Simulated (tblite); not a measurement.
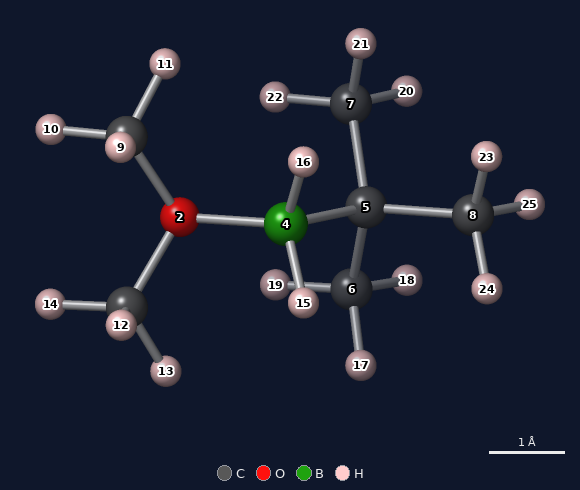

C₆H₁₇BO, before the relaxation. Style: ball-and-stick. Shown at a tilt.

Computed with GFN2-xTB geometry optimisation, gas phase (tblite 0.8.0).

```xyz
25

C     2.1786   -1.2546    0.2127
O     1.3810   -0.1900   -0.3377
C     2.2605    0.8671   -0.7016
B     0.3699    0.2924    0.6813
C    -1.1435    0.0894    0.1156
C    -1.3211    0.9089   -1.1887
C    -1.4038   -1.3954   -0.1909
C    -2.1495    0.5896    1.1636
H     2.7561   -0.9402    1.1143
H     2.8772   -1.6380   -0.5460
H     1.5224   -2.1197    0.4839
H     2.8320    1.2704    0.1582
H     1.6666    1.7028   -1.1573
H     2.9686    0.5306   -1.4915
H     0.5145    1.4480    0.9786
H     0.4483   -0.3024    1.7432
H    -1.1183    1.9915   -0.9979
H    -2.3540    0.8035   -1.5741
H    -0.6207    0.5589   -1.9714
H    -2.4379   -1.5440   -0.5488
H    -1.2760   -2.0062    0.7347
H    -0.7106   -1.7755   -0.9658
H    -2.0537    0.0147    2.1171
H    -2.0030    1.6543    1.3877
H    -3.1945    0.4679    0.7897
```

Where does the relaxation end?

The energy falls by 10.6 kcal/mol in 57 geometry steps. The atom that moves furthest after the best rigid fit is B4 (0.22 Å). Largest moves by element: B 0.22 Å, H 0.17 Å, C 0.11 Å, O 0.10 Å. Among the contacts that change: O2–B4 1.514 → 1.704 Å, B4–H16 1.220 → 1.187 Å, C1–H11 1.119 → 1.087 Å, C1–O2 1.440 → 1.413 Å. Among the angles between lasting bonds that change: H15–B4–H16 104.2° → 113.3°, O2–B4–H15 113.1° → 104.8°, C5–B4–H16 107.5° → 114.0°.

The structure at the end:

```xyz
25

C     2.1960   -1.2874    0.1733
O     1.4522   -0.1686   -0.2646
C     2.2814    0.8645   -0.7568
B     0.3059    0.3698    0.8761
C    -1.1408    0.1145    0.1617
C    -1.2866    0.9063   -1.1441
C    -1.3729   -1.3678   -0.1582
C    -2.2482    0.5717    1.1189
H     2.8410   -1.0354    1.0209
H     2.8091   -1.6662   -0.6506
H     1.4826   -2.0485    0.4784
H     2.9315    1.2664    0.0266
H     1.6292    1.6534   -1.1224
H     2.8950    0.4830   -1.5790
H     0.5635    1.5155    1.0473
H     0.4950   -0.3016    1.8364
H    -1.1449    1.9702   -0.9644
H    -2.2791    0.7654   -1.5743
H    -0.5539    0.5783   -1.8799
H    -2.3662   -1.5220   -0.5820
H    -1.2938   -1.9708    0.7443
H    -0.6419   -1.7273   -0.8807
H    -2.1964    0.0146    2.0512
H    -2.1347    1.6275    1.3526
H    -3.2340    0.4185    0.6783
```

The end point in the same view:

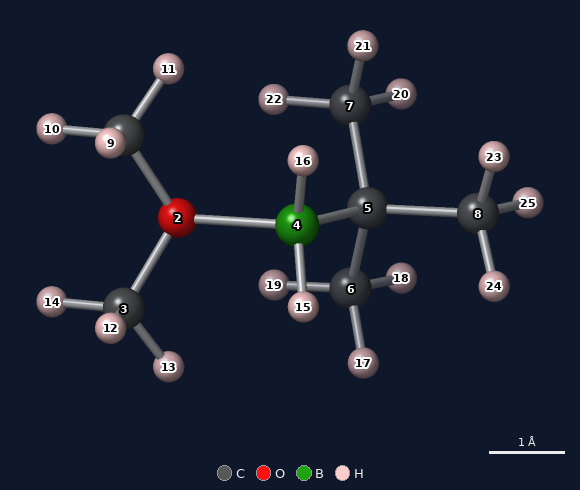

Timing: the GFN2-xTB geometry optimisation behind this (25 atoms in its input) needed 0.74 s of wall time on one thread of Arm Neoverse N1, with a peak memory of 0.18 GiB. The host was shared with other jobs.
